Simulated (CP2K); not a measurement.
**BOF2 (SMILES [O]B(F)F) at MNDO**

Aim: the energy change on altering one bond length of BOF2 at MNDO, from 2 runs. 

The calculation is run with CP2K 2026.2.

1 further run of the same task is left out (set aside as unsound or not needed).

**1. The system as given**

BOF2: 4 atoms, total charge 0, spin state doublet. SMILES: `[O]B(F)F`. The coordinates come from a GFN2-xTB relaxation.

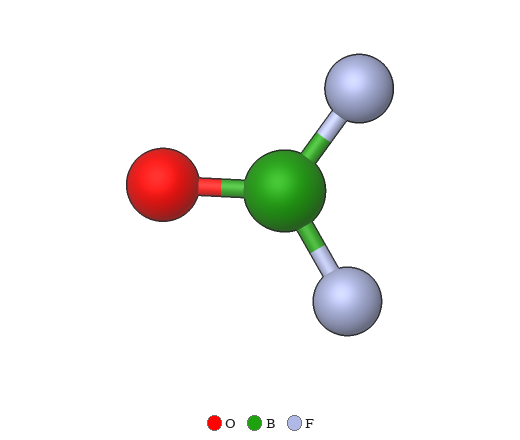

The structure, seen from a chosen angle (oxygen red, boron green, fluorine light blue).

**2. Energy and forces at MNDO**

Input file molecule.xyz:

```xyz
4

O      0.503330     0.235160     1.203020
B      0.015140     0.010420     0.037270
F     -0.280890    -1.221350    -0.390950
F     -0.237590     0.975770    -0.849340
```

Input file molecule.inp:

```
&FORCE_EVAL
  METHOD QS
  &DFT
    CHARGE 0
    MULTIPLICITY 2
    UNRESTRICTED_KOHN_SHAM T
    ! Quickstep
    &QS
      METHOD MNDO
      EPS_DEFAULT 1.0E-10
      &SE
        &COULOMB
          CUTOFF [angstrom] 50
          RC_RANGE [angstrom] 0
        &END COULOMB
        &EXCHANGE
          CUTOFF [angstrom] 50
          RC_RANGE [angstrom] 0
        &END EXCHANGE
      &END SE
    &END QS
    ! cluster boundary conditions
    &POISSON
      PERIODIC NONE
      POISSON_SOLVER ANALYTIC
    &END POISSON
    ! self-consistent field
    &SCF
      SCF_GUESS ATOMIC
      EPS_SCF 1.0E-07
      MAX_SCF 150
      &DIAGONALIZATION
        ALGORITHM STANDARD
      &END DIAGONALIZATION
      &MIXING
        METHOD DIRECT_P_MIXING
        ALPHA 0.4
      &END MIXING
    &END SCF
    &PRINT
      &MOMENTS
        PERIODIC F
        REFERENCE COM
        MAX_MOMENT 1
      &END MOMENTS
      &MO ON
        ENERGIES T
        OCCUPATION_NUMBERS T
        NDIGITS 6
        &EACH
          QS_SCF 0
        &END EACH
        ADD_LAST NUMERIC
      &END MO
      &HIRSHFELD OFF
      &END HIRSHFELD
    &END PRINT
  &END DFT
  &SUBSYS
    &CELL
      ABC [angstrom] 10.8 12.2 12.1
      PERIODIC NONE
    &END CELL
    &TOPOLOGY
      COORD_FILE_NAME molecule.xyz
      COORD_FILE_FORMAT XYZ
      &CENTER_COORDINATES
      &END CENTER_COORDINATES
    &END TOPOLOGY
  &END SUBSYS
  &PRINT
    &FORCES ON
    &END FORCES
  &END PRINT
&END FORCE_EVAL
&GLOBAL
  PROJECT_NAME molecule
  RUN_TYPE ENERGY_FORCE
  PRINT_LEVEL MEDIUM
&END GLOBAL
```

Started as:

```
$ OMP_NUM_THREADS=1 cp2k.psmp molecule.inp > molecule.out
```

Standard output:

```text
CP2K| version string:                                       CP2K version 2026.2
 CP2K| Input file name                                              molecule.inp

 GLOBAL| Basis set file name                                           BASIS_SET
 GLOBAL| Potential file name                                           POTENTIAL
 GLOBAL| Coordinate file name                                       molecule.xyz
 GLOBAL| Method name                                                        CP2K
 GLOBAL| Project name                                                   molecule
 GLOBAL| Run type                                                   ENERGY_FORCE
 GLOBAL| FFT library                                                       FFTW3
 GLOBAL| Diagonalization library                                       ScaLAPACK
 GLOBAL| Global print level                                               MEDIUM
 GLOBAL| Total number of message passing processes                             1
 GLOBAL| Number of threads for this process                                    1
 GLOBAL| CPU model name                                 Intel(R) Xeon(R) 6975P-C

 CELL| Volume [angstrom^3]:                                          1594.296000
 CELL| Vector a [angstrom]:      10.800     0.000     0.000   |a| =    10.800000
 CELL| Vector b [angstrom]:       0.000    12.200     0.000   |b| =    12.200000
 CELL| Vector c [angstrom]:       0.000     0.000    12.100   |c| =    12.100000
 CELL| Angle (b,c), alpha [degree]:                                    90.000000
 CELL| Angle (a,c), beta  [degree]:                                    90.000000
 CELL| Angle (a,b), gamma [degree]:                                    90.000000
 CELL| Numerically orthorhombic:                                             YES
 CELL| Periodicity                                                          NONE

 GENERATE|  Preliminary Number of Bonds generated:                             0
 GENERATE|  Achieved consistency in connectivity generation.

                                   2008 - 2015

 SEMIEMPIRICAL|                             Coulomb Integral cutoff/taper values
 SEMIEMPIRICAL| Cutoff [a.u.]                                             94.486
 SEMIEMPIRICAL| Taper  [a.u.]                                             94.486
 SEMIEMPIRICAL| Range  [a.u.]                                              0.000

 SEMIEMPIRICAL|                            Exchange Integral cutoff/taper values
 SEMIEMPIRICAL| Cutoff [a.u.]                                             94.486
 SEMIEMPIRICAL| Taper  [a.u.]                                             94.486
 SEMIEMPIRICAL| Range  [a.u.]                                              0.000

 ATOMIC KIND INFORMATION

  1. Atomic kind: O                                     Number of atoms:       1

     Orbital Basis Set                                             Oxygen_STO-6G

       Number of orbital shell sets:                                           2
       Number of orbital shells:                                               2
       Number of primitive Cartesian functions:                               12
       Number of Cartesian basis functions:                                    4
       Number of spherical basis functions:                                    4
       Norm type:                                                              2

     AE Potential information for                                         Oxygen
       Gaussian exponent of the core charge distribution:               3.753049
       Electronic configuration (s p d ...):                       2   4   0   0

  2. Atomic kind: B                                     Number of atoms:       1

     Orbital Basis Set                                              Boron_STO-6G

       Number of orbital shell sets:                                           2
       Number of orbital shells:                                               2
       Number of primitive Cartesian functions:                               12
       Number of Cartesian basis functions:                                    4
       Number of spherical basis functions:                                    4
       Norm type:                                                              2

     AE Potential information for                                          Boron
       Gaussian exponent of the core charge distribution:               2.974420
       Electronic configuration (s p d ...):                       2   1   0   0

  3. Atomic kind: F                                     Number of atoms:       2

     Orbital Basis Set                                           Fluorine_STO-6G

       Number of orbital shell sets:                                           2
       Number of orbital shells:                                               2
       Number of primitive Cartesian functions:                               12
       Number of Cartesian basis functions:                                    4
       Number of spherical basis functions:                                    4
       Norm type:                                                              2

     AE Potential information for                                       Fluorine
       Gaussian exponent of the core charge distribution:               3.858025
       Electronic configuration (s p d ...):                       2   5   0   0

 MOLECULE KIND INFORMATION

 All atoms are their own molecule, skipping detailed information

 TOTAL NUMBERS AND MAXIMUM NUMBERS

  Total number of            - Atomic kinds:                                   3
                             - Atoms:                                          4
                             - Shell sets:                                     8
                             - Shells:                                         8
                             - Primitive Cartesian functions:                 48
                             - Cartesian basis functions:                     16
                             - Spherical basis functions:                     16

  Maximum angular momentum of the orbital basis functions:                     1

 MODULE QUICKSTEP: ATOMIC COORDINATES IN ANGSTROM

   Atom Kind Element         X             Y             Z       Z(eff)     Mass
      1    1 O     8      5.792110      6.457950      7.076180   6.0000  15.9994
      2    2 B     5      5.303920      6.233210      5.910430   3.0000  10.8110
      3    3 F     9      5.007890      5.001440      5.482210   7.0000  18.9984
      4    3 F     9      5.051190      7.198560      5.023820   7.0000  18.9984

 SCF PARAMETERS         Density guess:                                    ATOMIC
                        --------------------------------------------------------
                        max_scf:                                             150
                        max_scf_history:                                       0
                        max_diis:                                              4
                        --------------------------------------------------------
                        eps_scf:                                        1.00E-07
                        eps_scf_history:                                0.00E+00
                        eps_diis:                                       1.00E-01
                        eps_eigval:                                     1.00E-05
                        --------------------------------------------------------
                        level_shift [a.u.]:                             0.000000
                        --------------------------------------------------------
                        Mixing method:                           DIRECT_P_MIXING
                        --------------------------------------------------------
                        No outer SCF

 PW_GRID| Information for grid number                                          1
 PW_GRID| Cutoff [a.u.]                                                      1.0
 PW_GRID| spherical cutoff:                                                   NO
 PW_GRID|   Bounds   1             -4       4                Points:           9
 PW_GRID|   Bounds   2             -6       5                Points:          12
 PW_GRID|   Bounds   3             -6       5                Points:          12
 PW_GRID| Volume element (a.u.^3)   8.302         Volume (a.u.^3)     10758.8428
 PW_GRID| Grid span                                                    FULLSPACE

 POISSON| Solver                                                        ANALYTIC
 POISSON| Periodicity                                                       NONE

 Extrapolation method: initial_guess

 Spin 1

 Number of electrons:                                                         12
 Number of occupied orbitals:                                                 12
 Number of molecular orbitals:                                                12

 Spin 2

 Number of electrons:                                                         11
 Number of occupied orbitals:                                                 11
 Number of molecular orbitals:                                                11

 Number of orbital functions:                                                 16
 Number of independent orbital functions:                                     16

 SCF WAVEFUNCTION OPTIMIZATION

  Step     Update method      Time    Convergence         Total energy    Change
  ------------------------------------------------------------------------------
     1 P_Mix/Diag. 0.40E+00    0.0     0.68906616       -45.4065104612 -4.54E+01
     2 P_Mix/Diag. 0.40E+00    0.0     0.41891783       -46.9224663458 -1.52E+00
     3 P_Mix/Diag. 0.40E+00    0.0     0.25420737       -47.9616703305 -1.04E+00
     4 P_Mix/Diag. 0.40E+00    0.0     0.15430345       -48.6378375018 -6.76E-01
     5 P_Mix/Diag. 0.40E+00    0.0     0.09376606       -49.0652900330 -4.27E-01
     6 DIIS/Diag.  0.61E-02    0.0     0.05911454       -49.3309906423 -2.66E-01
     7 DIIS/Diag.  0.51E-03    0.0     0.00025806       -49.7487645854 -4.18E-01
     8 DIIS/Diag.  0.47E-03    0.0     0.00282443       -49.7487660878 -1.50E-06
     9 DIIS/Diag.  0.11E-02    0.0     0.00235219       -49.7487443645  2.17E-05
    10 DIIS/Diag.  0.25E-03    0.0     0.00042884       -49.7487716866 -2.73E-05
    11 DIIS/Diag.  0.50E-04    0.0     0.00010296       -49.7487727929 -1.11E-06
    12 DIIS/Diag.  0.18E-04    0.0     0.00004194       -49.7487728354 -4.25E-08
    13 DIIS/Diag.  0.30E-05    0.0     0.00000724       -49.7487728407 -5.23E-09
    14 DIIS/Diag.  0.68E-06    0.0     0.00000124       -49.7487728410 -2.87E-10
    15 DIIS/Diag.  0.28E-06    0.0     0.00000064       -49.7487728410 -8.84E-12
    16 DIIS/Diag.  0.60E-07    0.0     0.00000009       -49.7487728410 -1.49E-12

  *** SCF run converged in    16 steps ***

  Core-core repulsion energy [eV]:                           1320.26244203030751
  Core Hamiltonian energy [eV]:                             -2265.48936909471877
  Two-electron integral energy [eV]:                         -817.01205420758333
  Electronic energy [eV]:                                   -2673.99539619851066

  Total energy [eV]:                                        -1353.73295416820270

  Atomic reference energy [eV]:                              1345.65754468718524
  Heat of formation [kcal/mol]:                              -186.22338135362079

 MO| ALPHA EIGENVALUES AND OCCUPATION NUMBERS
 MO|
 MO|  Index      Eigenvalue [a.u.]        Eigenvalue [eV]             Occupation
 MO|      1              -1.770570             -48.179658               1.000000
 MO|      2              -1.682085             -45.771865               1.000000
 MO|      3              -1.594216             -43.380826               1.000000
 MO|      4              -0.768322             -20.907111               1.000000
 MO|      5              -0.711043             -19.348457               1.000000
 MO|      6              -0.702170             -19.107014               1.000000
 MO|      7              -0.693107             -18.860408               1.000000
 MO|      8              -0.595500             -16.204379               1.000000
 MO|      9              -0.586261             -15.952976               1.000000
 MO|     10              -0.583985             -15.891048               1.000000
 MO|     11              -0.577474             -15.713880               1.000000
 MO|     12              -0.555441             -15.114318               1.000000
 MO| Sum:                                                              12.000000
 MO| E(Fermi):           -0.555441 a.u.        -15.114318 eV

 MO| BETA EIGENVALUES AND OCCUPATION NUMBERS
 MO|
 MO|  Index      Eigenvalue [a.u.]        Eigenvalue [eV]             Occupation
 MO|      1              -1.764348             -48.010346               1.000000
 MO|      2              -1.676853             -45.629480               1.000000
 MO|      3              -1.482249             -40.334039               1.000000
 MO|      4              -0.752855             -20.486235               1.000000
 MO|      5              -0.688261             -18.728542               1.000000
 MO|      6              -0.683430             -18.597068               1.000000
 MO|      7              -0.682815             -18.580351               1.000000
 MO|      8              -0.586179             -15.950732               1.000000
 MO|      9              -0.585702             -15.937769               1.000000
 MO|     10              -0.566280             -15.409268               1.000000
 MO|     11              -0.529902             -14.419358               1.000000
 MO| Sum:                                                              11.000000
 MO| E(Fermi):           -0.529902 a.u.        -14.419358 eV

 POPULATION ANALYSIS

 # Atom  Element  Kind  Atomic population (alpha,beta)   Net charge  Spin moment
      1     O        1           3.484984     2.488453     0.026562     0.996531
      2     B        2           1.304485     1.357357     0.338158    -0.052873
      3     F        3           3.606080     3.577450    -0.183529     0.028630
      4     F        3           3.604451     3.576739    -0.181191     0.027712
 # Total charge and spin        12.000000    11.000000    -0.000000

 SE_DIPOLE| Dipole type                                             non-periodic
 SE_DIPOLE| Moment [a.u.]          -0.16906875      -0.08991939      -0.40537643
 SE_DIPOLE| Moment [Debye]         -0.42972987      -0.22855228      -1.03036401
 SE_DIPOLE| Derivative [a.u.]       0.00000000       0.00000000       0.00000000

 ENERGY| Total FORCE_EVAL ( QS ) energy [hartree]            -49.748772840968108

 FORCES| Atomic forces [hartree/bohr]
 FORCES|   Atom     x               y               z               |f|
 FORCES|      1  3.97418272E-02  1.92358064E-02  9.49154382E-02   1.04682231E-01
 FORCES|      2 -4.85236428E-02 -2.53825163E-02 -1.15930420E-01   1.28213410E-01
 FORCES|      3  4.51571199E-03  8.07623328E-03  9.53140103E-03   1.32840056E-02
 FORCES|      4  4.26610360E-03 -1.92952335E-03  1.14835812E-02   1.24014248E-02
 FORCES| Sum     1.11022302E-16 -1.33226763E-15 -4.99600361E-16
 FORCES| Total atomic force                                       1.42718727E-15

 MEMORY| Estimated peak process memory [MiB]                                 187

 -------------------------------------------------------------------------------
 ----                             MULTIGRID INFO                            ----
 -------------------------------------------------------------------------------
 total grid count     :          1332              cutoff [a.u.]            1.00

 -------------------------------------------------------------------------------
 -                                                                             -
 -                                T I M I N G                                  -
 -                                                                             -
 -------------------------------------------------------------------------------
 SUBROUTINE                       CALLS  ASD         SELF TIME        TOTAL TIME
                                MAXIMUM       AVERAGE  MAXIMUM  AVERAGE  MAXIMUM
 CP2K                                 1  1.0    0.004    0.004    0.058    0.058
 qs_forces                            1  2.0    0.000    0.000    0.049    0.049
 qs_energies                          1  3.0    0.000    0.000    0.047    0.047
 scf_env_do_scf                       1  4.0    0.000    0.000    0.044    0.044
 scf_env_do_scf_inner_loop           16  5.0    0.001    0.001    0.044    0.044
 qs_scf_new_mos                      16  6.0    0.000    0.000    0.033    0.033
 calculate_dm_sparse                 32  7.0    0.000    0.000    0.018    0.018
 cp_dbcsr_plus_fm_fm_t               32  8.0    0.000    0.000    0.018    0.018
 dbcsr_multiply_generic              32  9.0    0.001    0.001    0.014    0.014
 rebuild_ks_matrix                   17  6.8    0.000    0.000    0.009    0.009
 build_se_fock_matrix                17  7.8    0.000    0.000    0.009    0.009
 qs_ks_update_qs_env                 16  6.0    0.000    0.000    0.009    0.009
 build_fock_matrix_coulomb           17  8.8    0.001    0.001    0.007    0.007
 make_m2s                            64 10.0    0.000    0.000    0.006    0.006
 copy_dbcsr_to_fm                    32  7.0    0.000    0.000    0.006    0.006
 -------------------------------------------------------------------------------

 -------------------------------------------------------------------------------
```

Run time: 1.1 s. Hardware: 1 thread of Intel Xeon 6975P-C (Granite Rapids), shared host; peak memory 0.18 GiB.

[end of part 1 of 2]
